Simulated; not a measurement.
**Run report: BH$_{4}$Cl$_{2}$OF, molecular dynamics (part 1 of 3)**

BH$_{4}$Cl$_{2}$OF, computed with RKS B3LYP/def2-SVP.

It belongs to a series of runs on one base structure; here: dynamics from the highest image of the converged band. Figures and captions count atoms from 1; the log counts them from 0 in places.

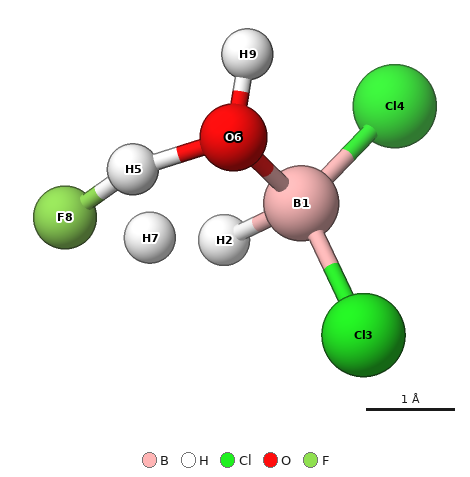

Fig. 1: The input geometry (ball-and-stick view, seen at a tilt; atoms are numbered from 1 in the order of the input).

### The input
```yaml
crystal:
  periodic: [false, false, false]
  atoms:
    - { symbol: B, position_ang: [-0.086503, 0.641699, -0.45427] }
    - { symbol: H, position_ang: [-0.554315, -0.541217, -0.968737] }
    - { symbol: Cl, position_ang: [1.2363, 1.138409, -1.567402] }
    - { symbol: Cl, position_ang: [-1.600631, 1.646201, -0.411756] }
    - { symbol: H, position_ang: [0.534006, -0.861538, 0.909472] }
    - { symbol: O, position_ang: [0.402222, 0.36352, 0.920692] }
    - { symbol: H, position_ang: [-0.144427, -1.219603, -0.448433] }
    - { symbol: F, position_ang: [0.430681, -1.876434, 0.438213] }
    - { symbol: H, position_ang: [-0.217431, 0.708863, 1.582123] }
basis:
  gaussian: { orbitals: def2-SVP }
hamiltonian:
  xc: b3lyp
md:
  timestep: 0.5
  n_steps: 200
  ensemble: nve
  temperature: 100.0
  initial_velocities: maxwell_boltzmann
  seed: 4695
```

Run on 2 threads of Intel Xeon (Sapphire Rapids), 16 GiB of memory available, shared host.

Run as:
```bash
dft run input.yaml --threads 2 --pin off --max-ram 3072MiB --backend cpu --events-out ev --progress --plain --runs-dir out
```

### Output
```
Engine: dft, x86_64-unknown-linux-gnu
Functional definition: B3LYP
  parameter a0 = 0.2
  parameter ax = 0.72
  parameter ac = 0.81
  exchange = (1 - a0 - ax)*slater_x + ax*b88_x + a0*exact_x
  correlation = (1 - ac)*vwn_rpa_c + ac*lyp_c
1018 factors; integrals over basis functions are off by at most 2.6e-4 eV
mean field evaluation 1: about -30538.1583 eV, gradient 4.5e1 eV
mean field evaluation 2: about -30534.7953 eV, gradient 6.4e1 eV
mean field evaluation 4: about -30541.4381 eV, gradient 1.4e0 eV
mean field evaluation 8: about -30541.4721 eV, gradient 1.3e-1 eV
mean field -30541.47215867 eV, -1122.3784000776 hartree, gradient 4.7e-5 eV, S^2 0.000000; 0 other end points of the search recorded, 0 dependent functions left out
the calculation of the forces begins
reference -30541.47236722 eV, -1122.3784077417 hartree; 30, 30 occupied and 68, 68 virtual orbitals, 1018 factors
md step     0: t =     0.00 fs  T =   100.0 K  F+E_penalty+E_count = -30541.47215867 eV  E_kin = 0.090482 eV  conserved = -30541.38167667 eV  (26 SCF iters)
these checks for a lower state are left out or cut short: starts, cluster_reference, orbital_swaps, neighbouring_geometries, increment
1018 factors; integrals over basis functions are off by at most 2.6e-4 eV
mean field evaluation 16: about -30541.4382 eV, gradient 7.4e-1 eV
mean field -30541.46981037 eV, -1122.3783137792 hartree, gradient 2.2e-5 eV, S^2 0.000000; 0 other end points of the search recorded, 0 dependent functions left out
the calculation of the forces begins
reference -30541.47001893 eV, -1122.3783214439 hartree; 30, 30 occupied and 68, 68 virtual orbitals, 1018 factors
md step     1: t =     0.50 fs  T =    97.4 K  F+E_penalty+E_count = -30541.46981037 eV  E_kin = 0.088173 eV  conserved = -30541.38163766 eV  (31 SCF iters)
[... from here on the SCF iterations and repeated set-up lines of each step are left out, up to the last step ...]
md step     2: t =     1.00 fs  T =    91.3 K  F+E_penalty+E_count = -30541.46416771 eV  E_kin = 0.082647 eV  conserved = -30541.38152080 eV  (31 SCF iters)
md step     3: t =     1.50 fs  T =    83.6 K  F+E_penalty+E_count = -30541.45706325 eV  E_kin = 0.075682 eV  conserved = -30541.38138086 eV  (31 SCF iters)
md step     4: t =     2.00 fs  T =    76.7 K  F+E_penalty+E_count = -30541.45066152 eV  E_kin = 0.069369 eV  conserved = -30541.38129235 eV  (25 SCF iters)
md step     5: t =     2.50 fs  T =    71.9 K  F+E_penalty+E_count = -30541.44632592 eV  E_kin = 0.065025 eV  conserved = -30541.38130117 eV  (23 SCF iters)
md step     6: t =     3.00 fs  T =    69.1 K  F+E_penalty+E_count = -30541.44393152 eV  E_kin = 0.062541 eV  conserved = -30541.38139074 eV  (23 SCF iters)
md step     7: t =     3.50 fs  T =    67.0 K  F+E_penalty+E_count = -30541.44211225 eV  E_kin = 0.060617 eV  conserved = -30541.38149561 eV  (24 SCF iters)
md step     8: t =     4.00 fs  T =    63.8 K  F+E_penalty+E_count = -30541.43924504 eV  E_kin = 0.057696 eV  conserved = -30541.38154899 eV  (24 SCF iters)
md step     9: t =     4.50 fs  T =    58.5 K  F+E_penalty+E_count = -30541.43447329 eV  E_kin = 0.052951 eV  conserved = -30541.38152238 eV  (24 SCF iters)
md step    10: t =     5.00 fs  T =    51.7 K  F+E_penalty+E_count = -30541.42816737 eV  E_kin = 0.046735 eV  conserved = -30541.38143281 eV  (24 SCF iters)
md step    11: t =     5.50 fs  T =    44.6 K  F+E_penalty+E_count = -30541.42169161 eV  E_kin = 0.040369 eV  conserved = -30541.38132287 eV  (24 SCF iters)
md step    12: t =     6.00 fs  T =    39.2 K  F+E_penalty+E_count = -30541.41674672 eV  E_kin = 0.035508 eV  conserved = -30541.38123851 eV  (24 SCF iters)
md step    13: t =     6.50 fs  T =    37.0 K  F+E_penalty+E_count = -30541.41464954 eV  E_kin = 0.033438 eV  conserved = -30541.38121138 eV  (24 SCF iters)
md step    14: t =     7.00 fs  T =    38.2 K  F+E_penalty+E_count = -30541.41582478 eV  E_kin = 0.034573 eV  conserved = -30541.38125151 eV  (24 SCF iters)
md step    15: t =     7.50 fs  T =    42.3 K  F+E_penalty+E_count = -30541.41964072 eV  E_kin = 0.038295 eV  conserved = -30541.38134592 eV  (24 SCF iters)
md step    16: t =     8.00 fs  T =    47.7 K  F+E_penalty+E_count = -30541.42462099 eV  E_kin = 0.043160 eV  conserved = -30541.38146057 eV  (24 SCF iters)
md step    17: t =     8.50 fs  T =    52.4 K  F+E_penalty+E_count = -30541.42898900 eV  E_kin = 0.047440 eV  conserved = -30541.38154903 eV  (24 SCF iters)
md step    18: t =     9.00 fs  T =    55.1 K  F+E_penalty+E_count = -30541.43139804 eV  E_kin = 0.049829 eV  conserved = -30541.38156880 eV  (25 SCF iters)
md step    19: t =     9.50 fs  T =    55.3 K  F+E_penalty+E_count = -30541.43157344 eV  E_kin = 0.050066 eV  conserved = -30541.38150701 eV  (25 SCF iters)
md step    20: t =    10.00 fs  T =    54.3 K  F+E_penalty+E_count = -30541.43049856 eV  E_kin = 0.049104 eV  conserved = -30541.38139440 eV  (27 SCF iters)
md step    21: t =    10.50 fs  T =    53.7 K  F+E_penalty+E_count = -30541.42991596 eV  E_kin = 0.048618 eV  conserved = -30541.38129828 eV  (24 SCF iters)
md step    22: t =    11.00 fs  T =    55.3 K  F+E_penalty+E_count = -30541.43129656 eV  E_kin = 0.050015 eV  conserved = -30541.38128191 eV  (24 SCF iters)
md step    23: t =    11.50 fs  T =    59.2 K  F+E_penalty+E_count = -30541.43488918 eV  E_kin = 0.053530 eV  conserved = -30541.38135895 eV  (24 SCF iters)
md step    24: t =    12.00 fs  T =    64.1 K  F+E_penalty+E_count = -30541.43951466 eV  E_kin = 0.058031 eV  conserved = -30541.38148333 eV  (23 SCF iters)
md step    25: t =    12.50 fs  T =    68.2 K  F+E_penalty+E_count = -30541.44325561 eV  E_kin = 0.061672 eV  conserved = -30541.38158333 eV  (23 SCF iters)
md step    26: t =    13.00 fs  T =    69.6 K  F+E_penalty+E_count = -30541.44454324 eV  E_kin = 0.062935 eV  conserved = -30541.38160873 eV  (31 SCF iters)
md step    27: t =    13.50 fs  T =    67.8 K  F+E_penalty+E_count = -30541.44294084 eV  E_kin = 0.061387 eV  conserved = -30541.38155414 eV  (24 SCF iters)
md step    28: t =    14.00 fs  T =    63.9 K  F+E_penalty+E_count = -30541.43925449 eV  E_kin = 0.057803 eV  conserved = -30541.38145100 eV  (24 SCF iters)
md step    29: t =    14.50 fs  T =    59.4 K  F+E_penalty+E_count = -30541.43506711 eV  E_kin = 0.053722 eV  conserved = -30541.38134473 eV  (25 SCF iters)
md step    30: t =    15.00 fs  T =    56.1 K  F+E_penalty+E_count = -30541.43203311 eV  E_kin = 0.050758 eV  conserved = -30541.38127496 eV  (24 SCF iters)
md step    31: t =    15.50 fs  T =    55.2 K  F+E_penalty+E_count = -30541.43125077 eV  E_kin = 0.049988 eV  conserved = -30541.38126326 eV  (24 SCF iters)
md step    32: t =    16.00 fs  T =    57.0 K  F+E_penalty+E_count = -30541.43290795 eV  E_kin = 0.051597 eV  conserved = -30541.38131055 eV  (25 SCF iters)
md step    33: t =    16.50 fs  T =    60.6 K  F+E_penalty+E_count = -30541.43627150 eV  E_kin = 0.054876 eV  conserved = -30541.38139587 eV  (25 SCF iters)
md step    34: t =    17.00 fs  T =    64.7 K  F+E_penalty+E_count = -30541.44002447 eV  E_kin = 0.058543 eV  conserved = -30541.38148137 eV  (25 SCF iters)
md step    35: t =    17.50 fs  T =    67.8 K  F+E_penalty+E_count = -30541.44287164 eV  E_kin = 0.061349 eV  conserved = -30541.38152244 eV  (31 SCF iters)
md step    36: t =    18.00 fs  T =    69.3 K  F+E_penalty+E_count = -30541.44423068 eV  E_kin = 0.062742 eV  conserved = -30541.38148852 eV  (31 SCF iters)
md step    37: t =    18.50 fs  T =    70.0 K  F+E_penalty+E_count = -30541.44469269 eV  E_kin = 0.063308 eV  conserved = -30541.38138478 eV  (31 SCF iters)
md step    38: t =    19.00 fs  T =    71.5 K  F+E_penalty+E_count = -30541.44591859 eV  E_kin = 0.064658 eV  conserved = -30541.38126036 eV  (31 SCF iters)
md step    39: t =    19.50 fs  T =    75.9 K  F+E_penalty+E_count = -30541.44986238 eV  E_kin = 0.068673 eV  conserved = -30541.38118900 eV  (31 SCF iters)
md step    40: t =    20.00 fs  T =    84.5 K  F+E_penalty+E_count = -30541.45765800 eV  E_kin = 0.076437 eV  conserved = -30541.38122128 eV  (31 SCF iters)
md step    41: t =    20.50 fs  T =    96.7 K  F+E_penalty+E_count = -30541.46886797 eV  E_kin = 0.087519 eV  conserved = -30541.38134882 eV  (26 SCF iters)
md step    42: t =    21.00 fs  T =   110.6 K  F+E_penalty+E_count = -30541.48162108 eV  E_kin = 0.100112 eV  conserved = -30541.38150958 eV  (30 SCF iters)
md step    43: t =    21.50 fs  T =   123.7 K  F+E_penalty+E_count = -30541.49355220 eV  E_kin = 0.111921 eV  conserved = -30541.38163089 eV  (29 SCF iters)
md step    44: t =    22.00 fs  T =   134.0 K  F+E_penalty+E_count = -30541.50292367 eV  E_kin = 0.121255 eV  conserved = -30541.38166845 eV  (30 SCF iters)
md step    45: t =    22.50 fs  T =   141.1 K  F+E_penalty+E_count = -30541.50932796 eV  E_kin = 0.127710 eV  conserved = -30541.38161779 eV  (30 SCF iters)
md step    46: t =    23.00 fs  T =   146.2 K  F+E_penalty+E_count = -30541.51377079 eV  E_kin = 0.132268 eV  conserved = -30541.38150258 eV  (30 SCF iters)
md step    47: t =    23.50 fs  T =   151.3 K  F+E_penalty+E_count = -30541.51828462 eV  E_kin = 0.136924 eV  conserved = -30541.38136060 eV  (30 SCF iters)
md step    48: t =    24.00 fs  T =   159.2 K  F+E_penalty+E_count = -30541.52529018 eV  E_kin = 0.144053 eV  conserved = -30541.38123736 eV  (31 SCF iters)
md step    49: t =    24.50 fs  T =   172.0 K  F+E_penalty+E_count = -30541.53683584 eV  E_kin = 0.155654 eV  conserved = -30541.38118168 eV  (31 SCF iters)
md step    50: t =    25.00 fs  T =   190.8 K  F+E_penalty+E_count = -30541.55382690 eV  E_kin = 0.172597 eV  conserved = -30541.38122951 eV  (31 SCF iters)
md step    51: t =    25.50 fs  T =   214.5 K  F+E_penalty+E_count = -30541.57549983 eV  E_kin = 0.194121 eV  conserved = -30541.38137913 eV  (30 SCF iters)
md step    52: t =    26.00 fs  T =   240.9 K  F+E_penalty+E_count = -30541.59950415 eV  E_kin = 0.217928 eV  conserved = -30541.38157598 eV  (31 SCF iters)
md step    53: t =    26.50 fs  T =   266.4 K  F+E_penalty+E_count = -30541.62277387 eV  E_kin = 0.241042 eV  conserved = -30541.38173230 eV  (31 SCF iters)
md step    54: t =    27.00 fs  T =   288.6 K  F+E_penalty+E_count = -30541.64287226 eV  E_kin = 0.261096 eV  conserved = -30541.38177660 eV  (30 SCF iters)
md step    55: t =    27.50 fs  T =   306.5 K  F+E_penalty+E_count = -30541.65906485 eV  E_kin = 0.277364 eV  conserved = -30541.38170046 eV  (30 SCF iters)
md step    56: t =    28.00 fs  T =   321.5 K  F+E_penalty+E_count = -30541.67244142 eV  E_kin = 0.290878 eV  conserved = -30541.38156306 eV  (29 SCF iters)
md step    57: t =    28.50 fs  T =   335.5 K  F+E_penalty+E_count = -30541.68503242 eV  E_kin = 0.303586 eV  conserved = -30541.38144683 eV  (29 SCF iters)
md step    58: t =    29.00 fs  T =   350.6 K  F+E_penalty+E_count = -30541.69858373 eV  E_kin = 0.317186 eV  conserved = -30541.38139725 eV  (30 SCF iters)
md step    59: t =    29.50 fs  T =   367.4 K  F+E_penalty+E_count = -30541.71385669 eV  E_kin = 0.332455 eV  conserved = -30541.38140209 eV  (27 SCF iters)
md step    60: t =    30.00 fs  T =   386.1 K  F+E_penalty+E_count = -30541.73078131 eV  E_kin = 0.349361 eV  conserved = -30541.38142024 eV  (30 SCF iters)
md step    61: t =    30.50 fs  T =   406.3 K  F+E_penalty+E_count = -30541.74905320 eV  E_kin = 0.367625 eV  conserved = -30541.38142770 eV  (30 SCF iters)
md step    62: t =    31.00 fs  T =   427.8 K  F+E_penalty+E_count = -30541.76850438 eV  E_kin = 0.387066 eV  conserved = -30541.38143788 eV  (29 SCF iters)
md step    63: t =    31.50 fs  T =   450.3 K  F+E_penalty+E_count = -30541.78894299 eV  E_kin = 0.407459 eV  conserved = -30541.38148365 eV  (30 SCF iters)
md step    64: t =    32.00 fs  T =   473.2 K  F+E_penalty+E_count = -30541.80971180 eV  E_kin = 0.428133 eV  conserved = -30541.38157903 eV  (29 SCF iters)
md step    65: t =    32.50 fs  T =   494.9 K  F+E_penalty+E_count = -30541.82951281 eV  E_kin = 0.447821 eV  conserved = -30541.38169215 eV  (29 SCF iters)
md step    66: t =    33.00 fs  T =   514.1 K  F+E_penalty+E_count = -30541.84690807 eV  E_kin = 0.465160 eV  conserved = -30541.38174771 eV  (30 SCF iters)
md step    67: t =    33.50 fs  T =   530.2 K  F+E_penalty+E_count = -30541.86141879 eV  E_kin = 0.479742 eV  conserved = -30541.38167629 eV  (30 SCF iters)
md step    68: t =    34.00 fs  T =   544.8 K  F+E_penalty+E_count = -30541.87447338 eV  E_kin = 0.492986 eV  conserved = -30541.38148749 eV  (30 SCF iters)
md step    69: t =    34.50 fs  T =   561.3 K  F+E_penalty+E_count = -30541.88915120 eV  E_kin = 0.507851 eV  conserved = -30541.38130016 eV  (30 SCF iters)
md step    70: t =    35.00 fs  T =   582.6 K  F+E_penalty+E_count = -30541.90837625 eV  E_kin = 0.527115 eV  conserved = -30541.38126155 eV  (30 SCF iters)
md step    71: t =    35.50 fs  T =   609.4 K  F+E_penalty+E_count = -30541.93277659 eV  E_kin = 0.551369 eV  conserved = -30541.38140790 eV  (29 SCF iters)
md step    72: t =    36.00 fs  T =   639.4 K  F+E_penalty+E_count = -30541.96017110 eV  E_kin = 0.578544 eV  conserved = -30541.38162663 eV  (29 SCF iters)
md step    73: t =    36.50 fs  T =   669.2 K  F+E_penalty+E_count = -30541.98722486 eV  E_kin = 0.605461 eV  conserved = -30541.38176356 eV  (29 SCF iters)
md step    74: t =    37.00 fs  T =   696.2 K  F+E_penalty+E_count = -30542.01171536 eV  E_kin = 0.629957 eV  conserved = -30541.38175871 eV  (30 SCF iters)
md step    75: t =    37.50 fs  T =   720.4 K  F+E_penalty+E_count = -30542.03352826 eV  E_kin = 0.651874 eV  conserved = -30541.38165387 eV  (30 SCF iters)
md step    76: t =    38.00 fs  T =   743.4 K  F+E_penalty+E_count = -30542.05413648 eV  E_kin = 0.672616 eV  conserved = -30541.38152088 eV  (29 SCF iters)
md step    77: t =    38.50 fs  T =   767.2 K  F+E_penalty+E_count = -30542.07554937 eV  E_kin = 0.694143 eV  conserved = -30541.38140649 eV  (29 SCF iters)
md step    78: t =    39.00 fs  T =   793.8 K  F+E_penalty+E_count = -30542.09954490 eV  E_kin = 0.718209 eV  conserved = -30541.38133544 eV  (26 SCF iters)
md step    79: t =    39.50 fs  T =   824.4 K  F+E_penalty+E_count = -30542.12721945 eV  E_kin = 0.745888 eV  conserved = -30541.38133107 eV  (29 SCF iters)
md step    80: t =    40.00 fs  T =   859.0 K  F+E_penalty+E_count = -30542.15861039 eV  E_kin = 0.777197 eV  conserved = -30541.38141341 eV  (30 SCF iters)
md step    81: t =    40.50 fs  T =   896.1 K  F+E_penalty+E_count = -30542.19242477 eV  E_kin = 0.810849 eV  conserved = -30541.38157589 eV  (30 SCF iters)
md step    82: t =    41.00 fs  T =   933.3 K  F+E_penalty+E_count = -30542.22620339 eV  E_kin = 0.844439 eV  conserved = -30541.38176411 eV  (30 SCF iters)
md step    83: t =    41.50 fs  T =   967.4 K  F+E_penalty+E_count = -30542.25720047 eV  E_kin = 0.875317 eV  conserved = -30541.38188331 eV  (30 SCF iters)
md step    84: t =    42.00 fs  T =   996.9 K  F+E_penalty+E_count = -30542.28382369 eV  E_kin = 0.901975 eV  conserved = -30541.38184901 eV  (30 SCF iters)
md step    85: t =    42.50 fs  T =  1022.5 K  F+E_penalty+E_count = -30542.30685044 eV  E_kin = 0.925189 eV  conserved = -30541.38166129 eV  (30 SCF iters)
md step    86: t =    43.00 fs  T =  1047.6 K  F+E_penalty+E_count = -30542.32930027 eV  E_kin = 0.947851 eV  conserved = -30541.38144879 eV  (31 SCF iters)
md step    87: t =    43.50 fs  T =  1075.4 K  F+E_penalty+E_count = -30542.35443958 eV  E_kin = 0.973046 eV  conserved = -30541.38139384 eV  (31 SCF iters)
md step    88: t =    44.00 fs  T =  1106.9 K  F+E_penalty+E_count = -30542.38310089 eV  E_kin = 1.001535 eV  conserved = -30541.38156564 eV  (31 SCF iters)
md step    89: t =    44.50 fs  T =  1139.3 K  F+E_penalty+E_count = -30542.41271209 eV  E_kin = 1.030875 eV  conserved = -30541.38183730 eV  (31 SCF iters)
md step    90: t =    45.00 fs  T =  1168.3 K  F+E_penalty+E_count = -30542.43915265 eV  E_kin = 1.057143 eV  conserved = -30541.38200977 eV  (31 SCF iters)
md step    91: t =    45.50 fs  T =  1191.1 K  F+E_penalty+E_count = -30542.45969253 eV  E_kin = 1.077702 eV  conserved = -30541.38199101 eV  (31 SCF iters)
md step    92: t =    46.00 fs  T =  1207.5 K  F+E_penalty+E_count = -30542.47439221 eV  E_kin = 1.092542 eV  conserved = -30541.38185002 eV  (30 SCF iters)
md step    93: t =    46.50 fs  T =  1219.6 K  F+E_penalty+E_count = -30542.48523745 eV  E_kin = 1.103535 eV  conserved = -30541.38170263 eV  (30 SCF iters)
md step    94: t =    47.00 fs  T =  1229.9 K  F+E_penalty+E_count = -30542.49444911 eV  E_kin = 1.112834 eV  conserved = -30541.38161532 eV  (31 SCF iters)
md step    95: t =    47.50 fs  T =  1239.8 K  F+E_penalty+E_count = -30542.50342010 eV  E_kin = 1.121829 eV  conserved = -30541.38159145 eV  (30 SCF iters)
md step    96: t =    48.00 fs  T =  1249.9 K  F+E_penalty+E_count = -30542.51256662 eV  E_kin = 1.130956 eV  conserved = -30541.38161099 eV  (26 SCF iters)
md step    97: t =    48.50 fs  T =  1259.8 K  F+E_penalty+E_count = -30542.52158599 eV  E_kin = 1.139925 eV  conserved = -30541.38166149 eV  (31 SCF iters)
md step    98: t =    49.00 fs  T =  1268.7 K  F+E_penalty+E_count = -30542.52968400 eV  E_kin = 1.147951 eV  conserved = -30541.38173334 eV  (31 SCF iters)
md step    99: t =    49.50 fs  T =  1275.3 K  F+E_penalty+E_count = -30542.53574853 eV  E_kin = 1.153938 eV  conserved = -30541.38181016 eV  (31 SCF iters)
md step   100: t =    50.00 fs  T =  1278.5 K  F+E_penalty+E_count = -30542.53863556 eV  E_kin = 1.156778 eV  conserved = -30541.38185774 eV  (31 SCF iters)
md step   101: t =    50.50 fs  T =  1277.5 K  F+E_penalty+E_count = -30542.53772188 eV  E_kin = 1.155895 eV  conserved = -30541.38182729 eV  (31 SCF iters)
md step   102: t =    51.00 fs  T =  1273.1 K  F+E_penalty+E_count = -30542.53360428 eV  E_kin = 1.151907 eV  conserved = -30541.38169707 eV  (31 SCF iters)
md step   103: t =    51.50 fs  T =  1267.4 K  F+E_penalty+E_count = -30542.52832810 eV  E_kin = 1.146802 eV  conserved = -30541.38152596 eV  (31 SCF iters)
md step   104: t =    52.00 fs  T =  1263.2 K  F+E_penalty+E_count = -30542.52442600 eV  E_kin = 1.142982 eV  conserved = -30541.38144416 eV  (31 SCF iters)
md step   105: t =    52.50 fs  T =  1261.6 K  F+E_penalty+E_count = -30542.52301965 eV  E_kin = 1.141485 eV  conserved = -30541.38153440 eV  (30 SCF iters)
```

Timing: the B3LYP/def2-SVP dynamics run behind this (9 atoms in its input) needed 4.1 min of wall time on 2 threads of Intel Xeon Platinum 8488C (Sapphire Rapids). The machine was shared with other jobs. The program was a development build.
